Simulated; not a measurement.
# Vibrational modes of ZnH₂

ZnH₂, trigonal, space group P3̄m1 (No. 164). The arrows show how the atoms move in one of the vibrations at the zone centre; half a period later all arrows turn round. Modes computed with PBEsol by linear response.

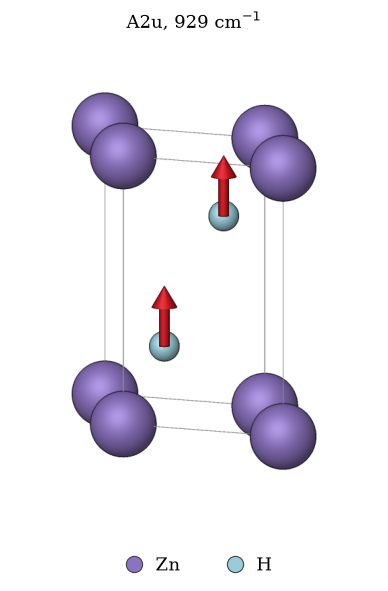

The A2u mode at 929 cm⁻¹: H has 97 % of the kinetic energy. It absorbs infrared light.

The structure was drawn up for calculations; no measured crystal of this kind stands behind it.

The run (DFPT phonons, PBEsol, ZnH2, 3 atoms, k-mesh 12×12×6, cutoff 420 eV) took 26 s on 4 threads of Arm Neoverse V1, shared host.
